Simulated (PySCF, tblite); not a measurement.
# C₄H₈O: protonation, NMR shifts, electronic excitations, part 2 of 3

tblite 0.8.0 and PySCF 2.14.0. Atoms count from 0.

## 9. Optimising the geometry at PBE0-D3(BJ)/def2-SVP

This step treats C4H9O+, `CCCC=[OH+]`.

What the job is given:

```
{"job": {"xc": "PBE0", "basis": "def2-SVP", "d3": "d3bj", "grid": 1, "kind": "geom"}, "charge": 1, "multiplicity": 1}
C     -1.297365     0.447950     0.897227
C     -0.650236    -0.590858     0.004127
C      0.919214    -0.686626     0.194985
C      1.357293     0.470878    -0.533907
O      1.530980     1.622675    -0.061655
H     -2.377813     0.358626     0.802427
H     -1.048002     0.286074     1.943429
H     -1.040089     1.467571     0.616089
H     -0.897081    -0.412216    -1.043078
H     -1.019909    -1.583262     0.264117
H      1.146781    -0.664652     1.261144
H      1.253870    -1.618073    -0.256687
H      1.439639     0.424544    -1.622497
H      1.471303     1.722207     0.914217
```

Output:

```text
step   0  E = -232.33347099  max force = 0.009938
step   1  E = -232.33555610  max force = 0.003683
step   2  E = -232.33579538  max force = 0.001592
step   3  E = -232.33588561  max force = 0.001414
step   4  E = -232.33591332  max force = 0.000789
step   5  E = -232.33589691  max force = 0.000901
step   6  E = -232.33593050  max force = 0.000481
step   7  E = -232.33593881  max force = 0.000207
optimisation converged
```

Wall time 44 s (1 thread of Intel Xeon Platinum 8259CL at 2.50GHz, shared host); peak memory 0.49 GiB.

Along the way:

```csv
step,energy from step 0 (eV),largest force component (eV/Å)
0,0.0000,0.5110
1,-0.0567,0.1894
2,-0.0632,0.0819
3,-0.0657,0.0727
4,-0.0665,0.0406
5,-0.0660,0.0463
6,-0.0669,0.0247
7,-0.0672,0.0106
```

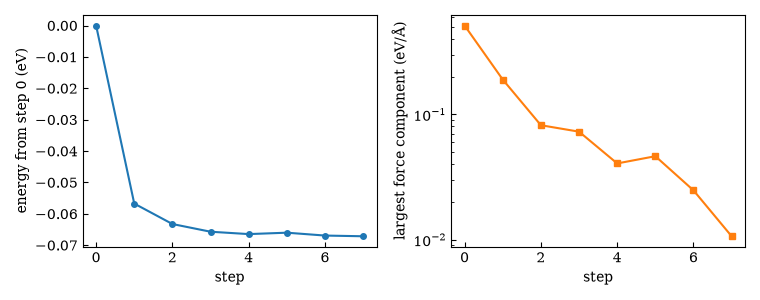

Energy and largest force along the relaxation.

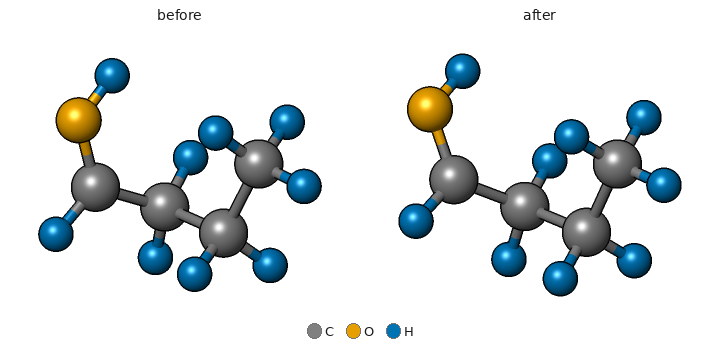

The geometry before (left) and after (right).

Close pairs (by a distance rule), those that changed most:

```csv
bond,before (Å),after (Å),change (Å)
C2–H11,1.088,1.105,+0.017
C1–C2,1.584,1.567,-0.017
C0–H7,1.089,1.102,+0.014
C0–H6,1.088,1.101,+0.014
C2–H10,1.090,1.102,+0.012
C0–H5,1.088,1.099,+0.011
C1–H8,1.091,1.102,+0.011
C1–H9,1.090,1.100,+0.010
```

The final coordinates are the input of the step that follows.

```csv
at the end point,value
point group (found at 0.08 Å tolerance),C1
"rotational constants (GHz, main isotopes)","8.697, 3.222, 2.658"
```

## 10. Harmonic vibrations (C₄H₉O+): PBE0-D3(BJ)/def2-SVP

What the job is given:

```
{"job": {"xc": "PBE0", "basis": "def2-SVP", "d3": "d3bj", "grid": 2, "kind": "hessian"}, "charge": 1, "multiplicity": 1}
C     -1.383427     0.490986     0.826382
C     -0.736170    -0.614883     0.015927
C      0.824795    -0.655766     0.150476
C      1.375806     0.527204    -0.471334
O      1.900250     1.504830     0.125178
H     -2.477791     0.410022     0.758250
H     -1.121982     0.422958     1.894151
H     -1.118389     1.498535     0.465687
H     -1.007397    -0.546414    -1.049677
H     -1.072259    -1.606102     0.355493
H      1.126236    -0.748892     1.206381
H      1.190350    -1.528895    -0.419919
H      1.316990     0.676762    -1.561329
H      1.963709     1.396555     1.096652
```

Output:

```text
coarse grid: 11016 points
cycle   1  E = -232.2283929390  dE =  7.440e-01  |g| = 5.462e-01  |ddm| = 3.511e+00
cycle   2  E = -232.1526598340  dE =  7.573e-02  |g| = 8.435e-01  |ddm| = 1.128e+00
cycle   3  E = -232.2946018020  dE = -1.419e-01  |g| = 1.082e-01  |ddm| = 6.224e-01
cycle   4  E = -232.2967581017  dE = -2.156e-03  |g| = 4.351e-02  |ddm| = 1.235e-01
cycle   5  E = -232.2971937305  dE = -4.356e-04  |g| = 7.835e-03  |ddm| = 4.319e-02
cycle   6  E = -232.2972073268  dE = -1.360e-05  |g| = 2.487e-03  |ddm| = 9.187e-03
cycle   7  E = -232.2972087876  dE = -1.461e-06  |g| = 4.531e-04  |ddm| = 2.360e-03
final grid: 104392 points
cycle   8  E = -232.3359410766  dE = -1.904e-05  |g| = 9.210e-03  |ddm| = 2.378e-02
cycle   9  E = -232.3359147323  dE =  2.634e-05  |g| = 1.460e-02  |ddm| = 1.791e-02
cycle  10  E = -232.3359601553  dE = -4.542e-05  |g| = 1.582e-03  |ddm| = 1.093e-02
cycle  11  E = -232.3359606797  dE = -5.244e-07  |g| = 1.407e-04  |ddm| = 1.240e-03
cycle  12  E = -232.3359606837  dE = -4.038e-09  |g| = 6.794e-05  |ddm| = 2.008e-04
cycle  13  E = -232.3359606848  dE = -1.078e-09  |g| = 1.756e-05  |ddm| = 7.453e-05
cycle  14  E = -232.3359606849  dE = -7.822e-11  |g| = 3.061e-06  |ddm| = 2.194e-05
converged SCF energy = -232.3359606849

mode    cm-1
  1      40.4
  2     113.5
  3     232.3
  4     300.1
  5     366.9
  6     483.2
  7     737.2
  8     782.5
  9     879.6
 10     889.2
 11     994.3
 12    1036.9
 13    1042.7
 14    1112.0
 15    1139.5
 16    1177.8
 17    1230.1
 18    1294.1
 19    1308.6
 20    1348.3
 21    1408.9
 22    1434.3
 23    1448.0
 24    1466.2
 25    1466.6
 26    1473.9
 27    1679.6
 28    3055.4
 29    3057.8
 30    3090.8
 31    3139.3
 32    3141.6
 33    3158.6
 34    3171.3
 35    3183.9
 36    3676.6
ZPE 332.335  H(298)-E 351.760  G(298)-E 254.472 kJ/mol  S 326.31 J/(mol K)
```

Wall time 4.4 min (1 thread of Intel Xeon Platinum 8259CL at 2.50GHz, shared host); peak memory 1.6 GiB.

Zero-point energy 332.33 kJ/mol (xTB gave 320.03).

## 11. Single point (C₄H₉O+): wB97X-D3(BJ)/def2-TZVP

Geometry: PBE0-D3(BJ)/def2-SVP.

Settings changed since step 10:

```diff
@@ -1,2 +1,2 @@
-{"job": {"xc": "PBE0", "basis": "def2-SVP", "d3": "d3bj", "grid": 2, "kind": "hessian"}, "charge": 1, "multiplicity": 1}
+{"job": {"kind": "sp", "xc": "wB97X", "basis": "def2-TZVP", "d3": "d3bj", "grid": 2}, "charge": 1, "multiplicity": 1}
 C     -1.383427     0.490986     0.826382
```

Output:

```text
coarse grid: 11016 points
cycle   1  E = -232.8905394140  dE =  1.014e+00  |g| = 5.900e-01  |ddm| = 2.461e+00
cycle   2  E = -232.9101929348  dE = -1.965e-02  |g| = 6.073e-01  |ddm| = 8.000e-01
cycle   3  E = -232.9740690697  dE = -6.388e-02  |g| = 8.714e-02  |ddm| = 2.918e-01
cycle   4  E = -232.9753170089  dE = -1.248e-03  |g| = 3.020e-02  |ddm| = 7.087e-02
cycle   5  E = -232.9755017643  dE = -1.848e-04  |g| = 4.501e-03  |ddm| = 3.639e-02
cycle   6  E = -232.9755079331  dE = -6.169e-06  |g| = 1.601e-03  |ddm| = 9.289e-03
final grid: 104392 points
cycle   7  E = -232.9636026959  dE = -4.853e-05  |g| = 4.565e-03  |ddm| = 3.074e-02
cycle   8  E = -232.9636031181  dE = -4.223e-07  |g| = 4.581e-03  |ddm| = 4.811e-03
cycle   9  E = -232.9636068803  dE = -3.762e-06  |g| = 5.638e-04  |ddm| = 2.265e-03
cycle  10  E = -232.9636069316  dE = -5.137e-08  |g| = 2.346e-04  |ddm| = 4.871e-04
cycle  11  E = -232.9636069458  dE = -1.421e-08  |g| = 3.456e-05  |ddm| = 2.235e-04
cycle  12  E = -232.9636069464  dE = -5.701e-10  |g| = 1.270e-05  |ddm| = 7.439e-05
converged SCF energy = -232.9636069464
```

Run time: 16 s. Hardware: 1 thread of Intel Xeon Platinum 8259CL at 2.50GHz, shared host; peak memory 0.7 GiB.

## 12. Single point (C₄H₈O): wB97X-D3(BJ)/def2-TZVP in acetone

Geometry: PBE0-D3(BJ)/def2-SVP.

What the job is given:

```
{"job": {"kind": "sp", "xc": "wB97X", "basis": "def2-TZVP", "d3": "d3bj", "grid": 2, "solvent": "acetone"}, "charge": 0, "multiplicity": 1}
C     -1.315284     0.466982     0.922048
C     -0.644914    -0.617171     0.091024
C      0.877675    -0.612290     0.209686
C      1.506065     0.618114    -0.384758
O      2.358728     1.283550     0.137136
H     -2.409961     0.432216     0.817649
H     -1.076579     0.353049     1.991145
H     -0.985592     1.474317     0.620726
H     -0.924196    -0.501781    -0.971222
H     -1.021993    -1.607601     0.390990
H      1.215484    -0.700684     1.254040
H      1.293799    -1.472287    -0.347043
H      1.116133     0.885163    -1.406017
```

Output:

```text
final grid: 99016 points
cycle   1  E = -232.6543367222  dE = -9.496e-04  |g| = 3.772e-02  |ddm| = 1.629e-01
cycle   2  E = -232.6543049772  dE =  3.175e-05  |g| = 4.496e-02  |ddm| = 5.742e-02
cycle   3  E = -232.6546426290  dE = -3.377e-04  |g| = 3.890e-03  |ddm| = 2.738e-02
cycle   4  E = -232.6546520482  dE = -9.419e-06  |g| = 9.148e-04  |ddm| = 1.459e-02
cycle   5  E = -232.6546523987  dE = -3.505e-07  |g| = 3.243e-04  |ddm| = 2.880e-03
cycle   6  E = -232.6546524370  dE = -3.826e-08  |g| = 7.438e-05  |ddm| = 1.116e-03
cycle   7  E = -232.6546524406  dE = -3.563e-09  |g| = 1.662e-05  |ddm| = 5.671e-04
converged SCF energy = -232.6546524406
```

It took 14 s on 1 thread of Intel Xeon Platinum 8259CL at 2.50GHz, shared host; peak memory 0.81 GiB.

## 13. Single point (C₄H₉O+): wB97X-D3(BJ)/def2-TZVP in acetone

Geometry: PBE0-D3(BJ)/def2-SVP.

What the job is given:

```
{"job": {"kind": "sp", "xc": "wB97X", "basis": "def2-TZVP", "d3": "d3bj", "grid": 2, "solvent": "acetone"}, "charge": 1, "multiplicity": 1}
C     -1.383427     0.490986     0.826382
C     -0.736170    -0.614883     0.015927
C      0.824795    -0.655766     0.150476
C      1.375806     0.527204    -0.471334
O      1.900250     1.504830     0.125178
H     -2.477791     0.410022     0.758250
H     -1.121982     0.422958     1.894151
H     -1.118389     1.498535     0.465687
H     -1.007397    -0.546414    -1.049677
H     -1.072259    -1.606102     0.355493
H      1.126236    -0.748892     1.206381
H      1.190350    -1.528895    -0.419919
H      1.316990     0.676762    -1.561329
H      1.963709     1.396555     1.096652
```

Output:

```text
final grid: 104392 points
cycle   1  E = -233.0620725797  dE = -1.767e-03  |g| = 2.172e-02  |ddm| = 2.571e-01
cycle   2  E = -233.0622229436  dE = -1.504e-04  |g| = 1.635e-02  |ddm| = 6.412e-02
cycle   3  E = -233.0622758520  dE = -5.291e-05  |g| = 5.202e-03  |ddm| = 1.376e-02
cycle   4  E = -233.0622860129  dE = -1.016e-05  |g| = 1.829e-03  |ddm| = 1.157e-02
cycle   5  E = -233.0622875050  dE = -1.492e-06  |g| = 3.978e-04  |ddm| = 4.404e-03
cycle   6  E = -233.0622876042  dE = -9.917e-08  |g| = 1.268e-04  |ddm| = 8.253e-04
cycle   7  E = -233.0622876217  dE = -1.751e-08  |g| = 4.326e-05  |ddm| = 4.958e-04
cycle   8  E = -233.0622876229  dE = -1.209e-09  |g| = 1.488e-05  |ddm| = 8.535e-05
converged SCF energy = -233.0622876229
```

Run time: 16 s. Hardware: 1 thread of Intel Xeon Platinum 8259CL at 2.50GHz, shared host; peak memory 0.8 GiB.

## 14. Protonation: wB97X-D3(BJ)/def2-TZVP

This step combines the energies above: geometries from PBE0-D3(BJ)/def2-SVP, zero-point and thermal terms from PBE0-D3(BJ)/def2-SVP.

What the job is given:

```
{"job": {"kind": "pa", "geom": {"xc": "PBE0", "basis": "def2-SVP", "d3": "d3bj", "grid": 1}, "hess": 1, "level": {"xc": "wB97X", "basis": "def2-TZVP", "d3": "d3bj", "solvents": ["acetone"]}}, "charge": 0, "multiplicity": 1}
C     -1.315284     0.466982     0.922048
C     -0.644914    -0.617171     0.091024
C      0.877675    -0.612290     0.209686
C      1.506065     0.618114    -0.384758
O      2.358728     1.283550     0.137136
H     -2.409961     0.432216     0.817649
H     -1.076579     0.353049     1.991145
H     -0.985592     1.474317     0.620726
H     -0.924196    -0.501781    -0.971222
H     -1.021993    -1.607601     0.390990
H      1.215484    -0.700684     1.254040
H      1.293799    -1.472287    -0.347043
H      1.116133     0.885163    -1.406017
```

Output (the driver's rows laid out field by field):

```text
protonation site by site, wB97X-D3(BJ)/def2-TZVP // PBE0-D3(BJ)/def2-SVP

row 1
  formula                 C4H9O
  charge                  1
  multiplicity            1
  smiles                  CCCC=[OH+]
  kept                    yes
  pieces                  1
  point_group             C1
  atom                    4
  element                 O
  electronic              831.09
  enthalpy                801.84
  free_energy             770.51
  solution                acetone 1009.67
  share_gas               1.0
  share_solution          acetone 1.0
```

Wall time 10 min (1 thread of Intel Xeon Platinum 8259CL at 2.50GHz, shared host); peak memory 0.8 GiB.

Energy given off on adding a proton (kJ/mol, gas phase, 298 K for the thermal columns):

```csv
site,product,electronic,enthalpy,free energy
O4,CCCC=[OH+],831.1,801.8,770.5
```

Free energies in a continuum (kJ/mol, same sign; the bare proton is left unsolvated, so these are no solution acidities or basicities): acetone: O4 1009.7.

## 15. NMR shifts: GIAO PBE0/pcSseg-1

Settings changed since step 14:

```diff
@@ -1,2 +1,2 @@
-{"job": {"kind": "pa", "geom": {"xc": "PBE0", "basis": "def2-SVP", "d3": "d3bj", "grid": 1}, "hess": 1, "level": {"xc": "wB97X", "basis": "def2-TZVP", "d3": "d3bj", "solvents": ["acetone"]}}, "charge": 0, "multiplicity": 1}
+{"job": {"kind": "nmr", "xc": "PBE0", "basis": "pcSseg-1", "pop": false}, "charge": 0, "multiplicity": 1}
 C     -1.315284     0.466982     0.922048
```

Method: GIAO PBE0/pcSseg-1 NMR shielding, non-relativistic, gas phase.

Output:

```text
coarse grid: 10392 points
cycle   1  E = -231.9921857391  dE =  4.616e-01  |g| = 7.647e-01  |ddm| = 2.964e+00
cycle   2  E = -231.6337307574  dE =  3.585e-01  |g| = 1.560e+00  |ddm| = 2.012e+00
cycle   3  E = -232.1083266665  dE = -4.746e-01  |g| = 1.443e-01  |ddm| = 1.543e+00
cycle   4  E = -232.1127932069  dE = -4.467e-03  |g| = 5.956e-02  |ddm| = 1.521e-01
cycle   5  E = -232.1136120027  dE = -8.188e-04  |g| = 9.016e-03  |ddm| = 4.930e-02
cycle   6  E = -232.1136281522  dE = -1.615e-05  |g| = 3.098e-03  |ddm| = 7.637e-03
cycle   7  E = -232.1136300976  dE = -1.945e-06  |g| = 8.381e-04  |ddm| = 3.387e-03
final grid: 99016 points
cycle   8  E = -232.1543593523  dE = -1.139e-05  |g| = 1.191e-02  |ddm| = 2.086e-02
cycle   9  E = -232.1542877437  dE =  7.161e-05  |g| = 2.275e-02  |ddm| = 2.233e-02
cycle  10  E = -232.1543872611  dE = -9.952e-05  |g| = 2.108e-03  |ddm| = 1.560e-02
cycle  11  E = -232.1543882311  dE = -9.700e-07  |g| = 1.577e-04  |ddm| = 1.573e-03
cycle  12  E = -232.1543882364  dE = -5.290e-09  |g| = 5.779e-05  |ddm| = 2.186e-04
cycle  13  E = -232.1543882371  dE = -7.402e-10  |g| = 1.524e-05  |ddm| = 5.727e-05
converged SCF energy = -232.1543882371

GIAO shielding tensors (ppm)
atom      isotropic    diamagn.    paramagn.     s11        s22        s33       span
  0 C      169.004     247.390     -78.385    157.691    165.105    184.217     26.526
  1 C      165.267     247.641     -82.374    160.261    163.974    171.565     11.304
  2 C      136.180     251.112    -114.933    115.505    133.279    159.755     44.250
  3 C      -22.528     249.362    -271.890   -118.625    -32.495     83.537    202.163
  4 O     -387.244     396.594    -783.839  -1022.698   -472.732    333.697   1356.395
  5 H       30.138      28.569       1.568     25.690     27.549     37.173     11.483
  6 H       30.470      29.545       0.926     26.602     28.264     36.545      9.943
  7 H       30.511      30.150       0.361     26.434     29.028     36.071      9.637
  8 H       29.419      31.176      -1.757     24.987     28.148     35.122     10.135
  9 H       29.760      30.263      -0.503     25.211     28.184     35.885     10.674
 10 H       29.325      31.078      -1.752     26.610     28.545     32.822      6.212
 11 H       29.069      29.761      -0.692     25.494     27.396     34.316      8.822
 12 H       21.592      28.824      -7.231     19.097     20.569     25.110      6.013
```

Run time: 11 s. Hardware: 1 thread of Intel Xeon Platinum 8259CL at 2.50GHz, shared host; peak memory 0.63 GiB.

The references, computed at this level on geometries of the same kind, shield at (ppm): ¹H TMS 31.27, ¹³C TMS 184.4, ¹⁷O H2O 334.6. Their shielding less the atom's gives the shift. The references are single molecules in the gas phase, so shifts against H2O, NH3, PH3, H3PO4 or CFCl3 are not on the usual liquid scales and can be off by tens of ppm. Atoms listed in one row are averaged.

```csv
atoms,environment,σ (ppm),δ (ppm),δ scaled to CDCl3
C3,aldehyde carbonyl carbon,-22.5,206.9,200.4
C2,sp3 CH2 α to a carbonyl,136.2,48.2,46.3
C1,sp3 CH2,165.3,19.1,18.1
C0,methyl carbon,169.0,15.4,14.5
H12,hydrogen on an aldehyde carbonyl carbon,21.59,9.67,9.38
"H10, H11",hydrogen on an sp3 CH2 α to a carbonyl,29.20,2.07,2.18
"H8, H9",hydrogen on an sp3 CH2,29.59,1.68,1.81
"H5, H6, H7",hydrogen on a methyl carbon,30.37,0.89,1.06
O4,aldehyde oxygen,-387.2,721.8,–
```

The scaled column applies a straight-line fit of computed shieldings to shifts measured in CDCl3 (root-mean-square error 0.21 ppm for H, 2.0 ppm for C).

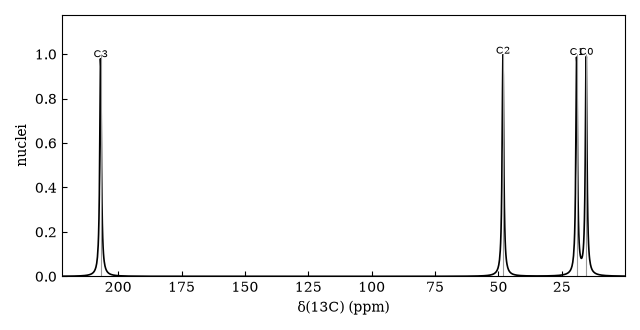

¹³C lines at the computed shifts, without couplings. Lines are broadened to a width of 0.77 ppm (Lorentzian).

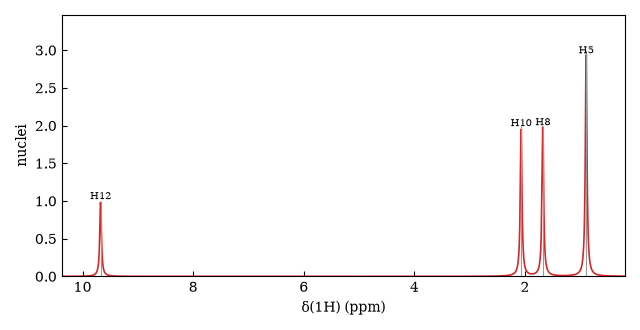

¹H lines at the computed shifts, without couplings. Lines are broadened to a width of 0.04 ppm (Lorentzian).

## 16. Electronic excitations: TDDFT PBE0/def2-SVPD

Settings changed since step 15:

```diff
@@ -1,2 +1,2 @@
-{"job": {"kind": "nmr", "xc": "PBE0", "basis": "pcSseg-1", "pop": false}, "charge": 0, "multiplicity": 1}
+{"job": {"kind": "uv", "xc": "PBE0", "basis": "def2-SVPD", "nstates": 6, "ntriplets": 0}, "charge": 0, "multiplicity": 1}
 C     -1.315284     0.466982     0.922048
```

Method: TDDFT PBE0/def2-SVPD, vertical, gas phase, core orbitals frozen in the response.

Output:

```text
coarse grid: 10392 points
cycle   1  E = -231.8703492968  dE =  4.164e-01  |g| = 7.311e-01  |ddm| = 4.329e+00
cycle   2  E = -231.5054986713  dE =  3.649e-01  |g| = 1.540e+00  |ddm| = 2.661e+00
cycle   3  E = -231.9818680695  dE = -4.764e-01  |g| = 1.348e-01  |ddm| = 1.999e+00
cycle   4  E = -231.9858336564  dE = -3.966e-03  |g| = 5.667e-02  |ddm| = 2.066e-01
cycle   5  E = -231.9866019663  dE = -7.683e-04  |g| = 7.910e-03  |ddm| = 7.435e-02
cycle   6  E = -231.9866151310  dE = -1.316e-05  |g| = 2.704e-03  |ddm| = 1.423e-02
cycle   7  E = -231.9866166732  dE = -1.542e-06  |g| = 7.692e-04  |ddm| = 4.413e-03
final grid: 99016 points
cycle   8  E = -232.0265605223  dE = -1.602e-05  |g| = 1.099e-02  |ddm| = 7.435e-02
cycle   9  E = -232.0264973983  dE =  6.312e-05  |g| = 2.093e-02  |ddm| = 2.983e-02
cycle  10  E = -232.0265852912  dE = -8.789e-05  |g| = 2.059e-03  |ddm| = 2.045e-02
cycle  11  E = -232.0265862527  dE = -9.615e-07  |g| = 1.590e-04  |ddm| = 2.150e-03
cycle  12  E = -232.0265862588  dE = -6.074e-09  |g| = 5.363e-05  |ddm| = 4.591e-04
cycle  13  E = -232.0265862595  dE = -6.613e-10  |g| = 1.712e-05  |ddm| = 1.038e-04
converged SCF energy = -232.0265862595

Static polarisability (au): isotropic 53.358, principal 49.629 50.334 60.111

Singlet excitations
state   eV       nm        f      main configurations
  1   4.2598    291.1   0.00009   H->L 0.98
  2   7.1078    174.4   0.01184   H->L+1 0.91
  3   7.6224    162.7   0.03770   H->L+3 0.66, H-1->L 0.20
  4   7.6592    161.9   0.01584   H-1->L 0.74, H->L+3 0.18
  5   7.7982    159.0   0.00459   H->L+2 0.81, H->L+3 0.12
  6   7.9305    156.3   0.03005   H->L+4 0.62, H-3->L 0.21, H-2->L 0.09
```

It took 16 s on 1 thread of Intel Xeon Platinum 8259CL at 2.50GHz, shared host; peak memory 0.71 GiB.

The orbitals next to the gap, with their largest atomic shares:

```csv
orbital,eV,atoms
HOMO−3,-10.14,"C0 24 %, C1 23 %, H7 12 %"
HOMO−2,-9.90,"C2 21 %, C0 19 %, O4 16 %"
HOMO−1,-9.78,"C1 26 %, C0 19 %, H8 16 %"
HOMO,-7.44,"O4 59 %, C3 16 %, C2 11 %"
LUMO,-0.81,"C3 40 %, O4 34 %, C2 8 %"
LUMO+1,0.73,"C1 16 %, C0 14 %, C3 10 %"
LUMO+2,1.33,"C0 20 %, H6 14 %, H11 9 %"
```

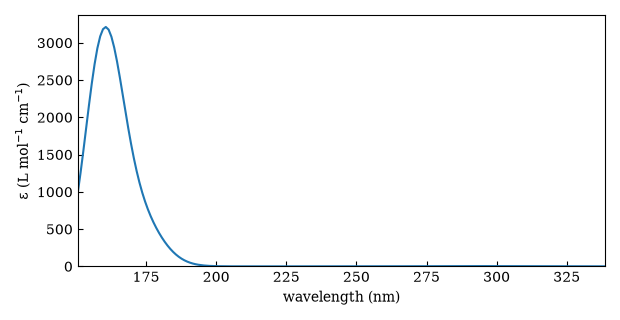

Absorption spectrum: each of the 6 states is a Gaussian band of 0.4 eV half-width at 1/e. Beyond the last state computed it falls off for lack of states.

Ground-state properties from the same run:

```csv
property,computed
dipole moment (D),3.06
polarisability (Å³),7.91
HOMO–LUMO gap (eV),6.63
−ε(HOMO) (eV),7.44
```

[end of part 2 of 3]
